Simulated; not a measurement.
# 1T-MnF₂ monolayer: how its atoms lie

1T-MnF₂ monolayer; a = 3.323 Å in the plane. Cell and atoms were relaxed with PBE with D3(BJ) dispersion.

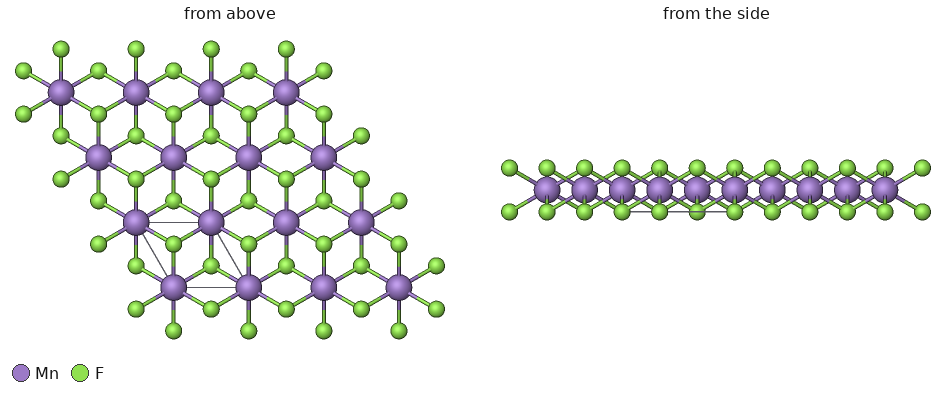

From bottom to top the planes hold F, Mn, F, and the layer measures 1.94 Å from the lowest to the highest nuclei. Around each Mn lie six F, 2.15 Å away.

Cost of the run (cell relaxation, PBE-D3(BJ), spin-polarised, MnF2, 3 atoms, k-mesh 12×12×1, cutoff 420 eV): 3 min of wall time on 2 threads of AMD EPYC 7R43 (Zen 3), shared host.
